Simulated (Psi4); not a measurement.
## Run report: AlH₂ClO, energy and gradient calculation

The run: energy and gradient calculation of AlH₂ClO, SMILES [OH][AlH][Cl]. Method and program: HF/def2-TZVPP, RHF (Psi4 1.11).

The geometry comes from this level: PBE0-D4/def2-TZVP.

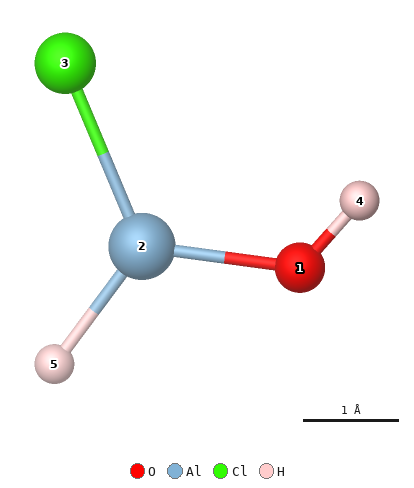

**Figure 1.** The structure as given in the input (ball-and-stick view, seen on its broad side; atoms are numbered from 1 in the order of the input). Sticks mark near contacts.

## The input (calc.in)
```
memory 1.6 GB

molecule mol {
  0 1
  O     -1.110100     0.370900    -0.514400
  Al     0.431000     0.184900     0.137500
  Cl     1.114900    -1.725400     0.662800
  H     -1.719500    -0.349100    -0.669500
  H      1.333500     1.445000     0.342200
  symmetry c1
}

set {
  basis       def2-TZVPP
  scf_type    df
  basis_guess true
}

gradient("hf")
```

Run on 1 thread of Intel Xeon (Granite Rapids), 192 GiB of memory available, shared host.

Launched with:
```bash
psi4 -i calc.in -o calc.out -n 1
```

## Output
```
Psi4 1.11 release

gradient() will perform analytic gradient computation.

  //>>>>>>>>>>>>>>>>>>>>>>>>>>>>>>>>>>>//
  //    Guess SCF, def2-sv_p_ Basis    //
  //<<<<<<<<<<<<<<<<<<<<<<<<<<<<<<<<<<<//

   => Loading Basis Set <=

    Name: DEF2-SV_P_
    Role: ORBITAL
    Keyword: BASIS

         ---------------------------------------------------------
                           SCF Castup computation
         ---------------------------------------------------------
                                   SCF
                              RHF Reference
                        1 Threads,   1525 MiB Core
         ---------------------------------------------------------

  ==> Geometry <==

    Molecular point group: c1
    Full point group: C1

    Geometry (in Angstrom), charge = 0, multiplicity = 1:

       Center              X                  Y                   Z               Mass
    ------------   -----------------  -----------------  -----------------  -----------------
         O           -1.516183711933     0.975062145347    -0.743632776006    15.994914619570
         AL           0.024916288067     0.789062145347    -0.091732776006    26.981538530000
         CL           0.708816288067    -1.121237854653     0.433567223994    34.968852682000
         H           -2.125583711933     0.255062145347    -0.898732776006     1.007825032230
         H            0.927416288067     2.049162145347     0.112967223994     1.007825032230

  Running in c1 symmetry.

  Rotational constants: A =      0.82803  B =      0.12381  C =      0.10771 [cm^-1]
  Rotational constants: A =  24823.75267  B =   3711.79348  C =   3228.97774 [MHz]
  Nuclear repulsion =  129.301590769676494

  Charge       = 0
  Multiplicity = 1
  Electrons    = 40
  Nalpha       = 20
  Nbeta        = 20

  ==> Algorithm <==

  SCF Algorithm Type is DF.
  DIIS enabled.
  MOM disabled.
  Fractional occupation disabled.
  Guess Type is SAD.
  Energy threshold   = 1.00e-08
  Density threshold  = 1.00e-08
  Integral threshold = 1.00e-12

  ==> Primary Basis <==

  Basis Set: DEF2-SV_P_
    Blend: DEF2-SV_P_
    Number of shells: 26
    Number of basis functions: 54
    Number of Cartesian functions: 57
    Spherical Harmonics?: true
    Max angular momentum: 2

   => Loading Basis Set <=

    Name: (DEF2-SV_P_ AUX)
    Role: JKFIT
    Keyword: DF_BASIS_SCF

  ==> Integral Setup <==

  DFHelper Memory: AOs need 0.009 GiB; user supplied 1.118 GiB.
  SCF_SUBTYPE=INCORE selected. In-core MEM_DF algorithm will be used.
  Using in-core AOs.

  ==> MemDFJK: Density-Fitted J/K Matrices <==

    J tasked:                   Yes
    K tasked:                   Yes
    wK tasked:                   No
    Memory [MiB]:              1144
    Algorithm:                 Core
    Schwarz Cutoff:           1E-12
    Mask sparsity (%):       2.1262
    Fitting Condition:        1E-10

   => Auxiliary Basis Set <=

  Basis Set: (DEF2-SV_P_ AUX)
    Blend: DEF2-UNIVERSAL-JKFIT
    Number of shells: 113
    Number of basis functions: 369
    Number of Cartesian functions: 443
    Spherical Harmonics?: true
    Max angular momentum: 4

  Minimum eigenvalue in the overlap matrix is 3.0233271124E-02.
  Reciprocal condition number of the overlap matrix is 7.8463251485E-03.
    Using symmetric orthogonalization.

  ==> Pre-Iterations <==

  SCF Guess: Superposition of Atomic Densities via on-the-fly atomic UHF (no occupation information).

   -------------------------
    Irrep   Nso     Nmo
   -------------------------
     A         54      54
   -------------------------
    Total      54      54
   -------------------------

  ==> Iterations <==

                           Total Energy        Delta E     RMS |[F,P]|

   @DF-RHF iter SAD:  -776.38671002160208   -7.76387e+02   0.00000e+00
   @DF-RHF iter   1:  -777.17932341838798   -7.92613e-01   9.00335e-03 DIIS/ADIIS
   @DF-RHF iter   2:  -777.23992063259482   -6.05972e-02   6.02122e-03 DIIS/ADIIS
   @DF-RHF iter   3:  -777.27828097295458   -3.83603e-02   4.87047e-04 DIIS/ADIIS
   @DF-RHF iter   4:  -777.27870496148444   -4.23989e-04   1.25483e-04 DIIS/ADIIS
   @DF-RHF iter   5:  -777.27873750291678   -3.25414e-05   2.35724e-05 DIIS
   @DF-RHF iter   6:  -777.27873933750857   -1.83459e-06   6.84186e-06 DIIS
   @DF-RHF iter   7:  -777.27873953445669   -1.96948e-07   1.42095e-06 DIIS
   @DF-RHF iter   8:  -777.27873954350844   -9.05175e-09   3.35766e-07 DIIS
   @DF-RHF iter   9:  -777.27873954396148   -4.53042e-10   7.97331e-08 DIIS
   @DF-RHF iter  10:  -777.27873954398945   -2.79670e-11   1.76334e-08 DIIS
   @DF-RHF iter  11:  -777.27873954399115   -1.70530e-12   3.72132e-09 DIIS
  Energy and wave function converged.

  ==> Post-Iterations <==

    Orbital Energies [Eh]
    ---------------------

    Doubly Occupied:

       1A   -104.778387     2A    -58.491302     3A    -20.541849
       4A    -10.542486     5A     -8.016734     6A     -8.014883
       7A     -8.014745     8A     -4.924814     9A     -3.244061
      10A     -3.242763    11A     -3.240999    12A     -1.299006
      13A     -1.074724    14A     -0.699326    15A     -0.569064
      16A     -0.525726    17A     -0.515939    18A     -0.478487
      19A     -0.467182    20A     -0.453403

    Virtual:

      21A      0.082178    22A      0.105113    23A      0.168199
      24A      0.220019    25A      0.247925    26A      0.266230
      27A      0.446606    28A      0.450853    29A      0.528575
      30A      0.573558    31A      0.617430    32A      0.648580
      33A      0.675005    34A      0.820906    35A      0.914030
      36A      0.972325    37A      1.002438    38A      1.048702
      39A      1.060778    40A      1.093740    41A      1.152046
      42A      1.224734    43A      1.229774    44A      1.251040
      45A      1.299847    46A      1.393014    47A      1.498384
      48A      1.575620    49A      1.650378    50A      2.953168
      51A      3.024692    52A      3.069207    53A      3.408072
      54A      3.451248

    Final Occupation by Irrep:
              A
    DOCC [    20 ]
    NA   [    20 ]
    NB   [    20 ]

  @DF-RHF Final Energy:  -777.27873954399115

   => Energetics <=

    Nuclear Repulsion Energy =            129.3015907696764941
    One-Electron Energy =               -1334.8888975190106976
    Two-Electron Energy =                 428.3085672053430812
    Total Energy =                       -777.2787395439911506

Computation Completed

  //>>>>>>>>>>>>>>>>>>>>>>>>>>>>>>>>>>>//
  //                 HF                //
  //<<<<<<<<<<<<<<<<<<<<<<<<<<<<<<<<<<<//

   => Loading Basis Set <=

    Name: DEF2-TZVPP
    Role: ORBITAL
    Keyword: BASIS

         ---------------------------------------------------------
                                   SCF
                              RHF Reference
                        1 Threads,   1525 MiB Core
         ---------------------------------------------------------

  ==> Geometry <==

    Molecular point group: c1
    Full point group: C1

    Geometry (in Angstrom), charge = 0, multiplicity = 1:

       Center              X                  Y                   Z               Mass
    ------------   -----------------  -----------------  -----------------  -----------------
         O           -1.516183711933     0.975062145347    -0.743632776006    15.994914619570
         AL           0.024916288067     0.789062145347    -0.091732776006    26.981538530000
         CL           0.708816288067    -1.121237854653     0.433567223994    34.968852682000
         H           -2.125583711933     0.255062145347    -0.898732776006     1.007825032230
         H            0.927416288067     2.049162145347     0.112967223994     1.007825032230

  Running in c1 symmetry.

  Rotational constants: A =      0.82803  B =      0.12381  C =      0.10771 [cm^-1]
  Rotational constants: A =  24823.75267  B =   3711.79348  C =   3228.97774 [MHz]
  Nuclear repulsion =  129.301590769676523

  Charge       = 0
  Multiplicity = 1
  Electrons    = 40
  Nalpha       = 20
  Nbeta        = 20

  ==> Algorithm <==

  SCF Algorithm Type is DF.
  DIIS enabled.
  MOM disabled.
  Fractional occupation disabled.
  Guess Type is SAD.
  Energy threshold   = 1.00e-08
  Density threshold  = 1.00e-08
  Integral threshold = 1.00e-12

  ==> Primary Basis <==

  Basis Set: DEF2-TZVPP
    Blend: DEF2-TZVPP
    Number of shells: 51
    Number of basis functions: 143
    Number of Cartesian functions: 162
    Spherical Harmonics?: true
    Max angular momentum: 3

   => Loading Basis Set <=

    Name: (DEF2-TZVPP AUX)
    Role: JKFIT
    Keyword: DF_BASIS_SCF

  Computing basis projection from DEF2-SV_P_ to DEF2-TZVPP

  ==> Integral Setup <==

  DFHelper Memory: AOs need 0.059 GiB; user supplied 1.118 GiB.
  SCF_SUBTYPE=INCORE selected. In-core MEM_DF algorithm will be used.
  Using in-core AOs.

  ==> MemDFJK: Density-Fitted J/K Matrices <==

    J tasked:                   Yes
    K tasked:                   Yes
    wK tasked:                   No
    Memory [MiB]:              1144
    Algorithm:                 Core
    Schwarz Cutoff:           1E-12
    Mask sparsity (%):       5.2325
    Fitting Condition:        1E-10

   => Auxiliary Basis Set <=

  Basis Set: (DEF2-TZVPP AUX)
    Blend: DEF2-UNIVERSAL-JKFIT
    Number of shells: 113
    Number of basis functions: 369
    Number of Cartesian functions: 443
    Spherical Harmonics?: true
    Max angular momentum: 4

  Minimum eigenvalue in the overlap matrix is 1.9888784082E-03.
  Reciprocal condition number of the overlap matrix is 3.6449439352E-04.
    Using symmetric orthogonalization.

  ==> Pre-Iterations <==

  SCF Guess: Orbitals guess was supplied from a previous computation.

   -------------------------
    Irrep   Nso     Nmo
   -------------------------
     A        143     143
   -------------------------
    Total     143     143
   -------------------------

  ==> Iterations <==

                           Total Energy        Delta E     RMS |[F,P]|

   @DF-RHF iter   0:  -777.53195093481986   -7.77532e+02   1.24911e-02
   @DF-RHF iter   1:  -777.63368281700900   -1.01732e-01   4.01921e-04 DIIS/ADIIS
   @DF-RHF iter   2:  -777.63476368386796   -1.08087e-03   7.53474e-05 DIIS
   @DF-RHF iter   3:  -777.63483908094213   -7.53971e-05   2.84215e-05 DIIS
   @DF-RHF iter   4:  -777.63484863684960   -9.55591e-06   9.07289e-06 DIIS
   @DF-RHF iter   5:  -777.63485029355434   -1.65670e-06   3.31225e-06 DIIS
   @DF-RHF iter   6:  -777.63485042925265   -1.35698e-07   9.85240e-07 DIIS
   @DF-RHF iter   7:  -777.63485044536901   -1.61164e-08   1.59051e-07 DIIS
   @DF-RHF iter   8:  -777.63485044601009   -6.41080e-10   5.12459e-08 DIIS
   @DF-RHF iter   9:  -777.63485044607614   -6.60521e-11   1.11431e-08 DIIS
   @DF-RHF iter  10:  -777.63485044608080   -4.66116e-12   3.04318e-09 DIIS
  Energy and wave function converged.

  ==> Post-Iterations <==

    Orbital Energies [Eh]
    ---------------------

    Doubly Occupied:

       1A   -104.819764     2A    -58.505020     3A    -20.551018
       4A    -10.549615     5A     -8.016149     6A     -8.015480
       7A     -8.015408     8A     -4.918706     9A     -3.235113
      10A     -3.233581    11A     -3.232190    12A     -1.319401
      13A     -1.080101    14A     -0.701181    15A     -0.573342
      16A     -0.528344    17A     -0.516694    18A     -0.481474
      19A     -0.471176    20A     -0.457422

    Virtual:

      21A      0.069984    22A      0.095764    23A      0.136403
      24A      0.166723    25A      0.201707    26A      0.248189
      27A      0.272202    28A      0.294378    29A      0.294783
      30A      0.320170    31A      0.339389    32A      0.352812
      33A      0.371444    34A      0.482458    35A      0.516681
      36A      0.541598    37A      0.578355    38A      0.583609
      39A      0.627489    40A      0.633621    41A      0.683966
      42A      0.685654    43A      0.705172    44A      0.710510
      45A      0.730563    46A      0.788961    47A      0.803915
      48A      0.826907    49A      0.875187    50A      0.881761
      51A      0.902753    52A      0.929799    53A      0.949334
      54A      0.995301    55A      0.999457    56A      1.089424
      57A      1.093872    58A      1.159185    59A      1.181849
      60A      1.200492    61A      1.256658    62A      1.272736
      63A      1.311825    64A      1.403170    65A      1.491841
      66A      1.536168    67A      1.678932    68A      2.026799
      69A      2.106090    70A      2.112828    71A      2.117974
      72A      2.142258    73A      2.157061    74A      2.186228
      75A      2.226627    76A      2.236473    77A      2.262153
      78A      2.286246    79A      2.305145    80A      2.415771
      81A      2.421404    82A      2.476742    83A      2.487699
      84A      2.520893    85A      2.570834    86A      2.590164
      87A      2.662877    88A      2.679825    89A      2.689476
      90A      2.965524    91A      3.027454    92A      3.062479
      93A      3.147185    94A      3.289097    95A      3.441539
      96A      3.489093    97A      3.513553    98A      3.549328
      99A      3.603585   100A      3.622754   101A      3.642343
     102A      3.704304   103A      3.770713   104A      3.823145
     105A      3.842387   106A      3.918131   107A      3.990108
     108A      4.115309   109A      4.174871   110A      4.216297
     111A      4.261865   112A      4.351685   113A      4.457041
     114A      4.593190   115A      4.649556   116A      4.819187
     117A      5.285132   118A      5.611977   119A      5.625182
     120A      5.878967   121A      5.905818   122A      6.937521
     123A      7.032365   124A      7.052299   125A      7.084829
     126A      7.119545   127A      7.290887   128A      7.732214
     129A      7.906772   130A      8.679421   131A      8.680869
     132A      8.777446   133A      8.786590   134A      8.819812
     135A      8.874310   136A      9.865856   137A     10.201223
     138A     10.366599   139A     11.509105   140A     11.558785
     141A     11.885487   142A     25.640644   143A     45.213023

    Final Occupation by Irrep:
              A
    DOCC [    20 ]
    NA   [    20 ]
    NB   [    20 ]

  @DF-RHF Final Energy:  -777.63485044608080

   => Energetics <=

    Nuclear Repulsion Energy =            129.3015907696765225
    One-Electron Energy =               -1335.4305277568755628
    Two-Electron Energy =                 428.4940865411181790
    Total Energy =                       -777.6348504460809181

Computation Completed

Properties will be evaluated at   0.000000,   0.000000,   0.000000 [a0]

Properties computed using the SCF density matrix

 Multipole Moments:

 ------------------------------------------------------------------------------------
     Multipole            Electronic (a.u.)      Nuclear  (a.u.)        Total (a.u.)
 ------------------------------------------------------------------------------------

 L = 1.  Multiply by 2.5417464519 to convert [e a0] to [Debye]
 Dipole X            :          1.5347396           -1.8025124           -0.2677728
 Dipole Y            :         -2.5042892            2.4594517           -0.0448375
 Dipole Z            :          0.9490606           -1.0520314           -0.1029708
 Magnitude           :                                                    0.2903716

 ------------------------------------------------------------------------------------

	total time  =          2 seconds =       0.03 minutes

         ------------------------------------------------------------
                                   SCF GRAD
         ------------------------------------------------------------

  ==> Geometry <==

    Molecular point group: c1
    Full point group: C1

    Geometry (in Angstrom), charge = 0, multiplicity = 1:

       Center              X                  Y                   Z               Mass
    ------------   -----------------  -----------------  -----------------  -----------------
         O           -1.516183711933     0.975062145347    -0.743632776006    15.994914619570
         AL           0.024916288067     0.789062145347    -0.091732776006    26.981538530000
         CL           0.708816288067    -1.121237854653     0.433567223994    34.968852682000
         H           -2.125583711933     0.255062145347    -0.898732776006     1.007825032230
         H            0.927416288067     2.049162145347     0.112967223994     1.007825032230

  Nuclear repulsion =  129.301590769676523

  ==> Basis Set <==

  Basis Set: DEF2-TZVPP
    Blend: DEF2-TZVPP
    Number of shells: 51
    Number of basis functions: 143
    Number of Cartesian functions: 162
    Spherical Harmonics?: true
    Max angular momentum: 3

  ==> DFJKGrad: Density-Fitted SCF Gradients <==

    Gradient:                    1
    J tasked:                  Yes
    K tasked:                  Yes
    wK tasked:                  No
    Integrals threads:           1
    Memory [MiB]:             1144
    Schwarz Cutoff:          1E-12
    Fitting Condition:       1E-10

   => Auxiliary Basis Set <=

  Basis Set: (DEF2-TZVPP AUX)
    Blend: DEF2-UNIVERSAL-JKFIT
    Number of shells: 113
    Number of basis functions: 369
    Number of Cartesian functions: 443
    Spherical Harmonics?: true
    Max angular momentum: 4

  -Total Gradient:
     Atom            X                  Y                   Z
    ------   -----------------  -----------------  -----------------
       1        0.005319724546     0.019448941280    -0.000354438346
       2        0.006217946990    -0.005614328680     0.003270007051
       3       -0.000030724291     0.000781954385    -0.000116704740
       4       -0.012693352355    -0.017016320189    -0.002968192029
       5        0.001186405100     0.002399753212     0.000169328061

	total time  =          0 seconds =       0.00 minutes

    Psi4 run time: 0:00:02.02
```

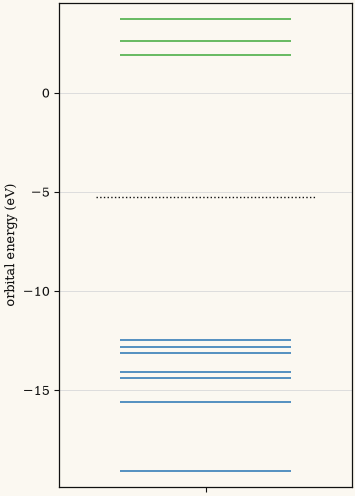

**Figure 2.** Orbital energies near the frontier; the dotted line parts filled from empty levels, and levels within 0.02 eV of each other stand side by side. Highest filled −12.45 eV, lowest empty 1.90 eV, 14.35 eV apart.

## Results in brief

```tsv
quantity	value
outcome	converged
total energy	−777.634850 hartree
basis functions	143
largest force	1.102 eV/Å
HOMO	−12.45 eV
LUMO	1.90 eV
dipole moment	0.74 D
wall time	2.8 s
peak memory	0.28 GiB
```
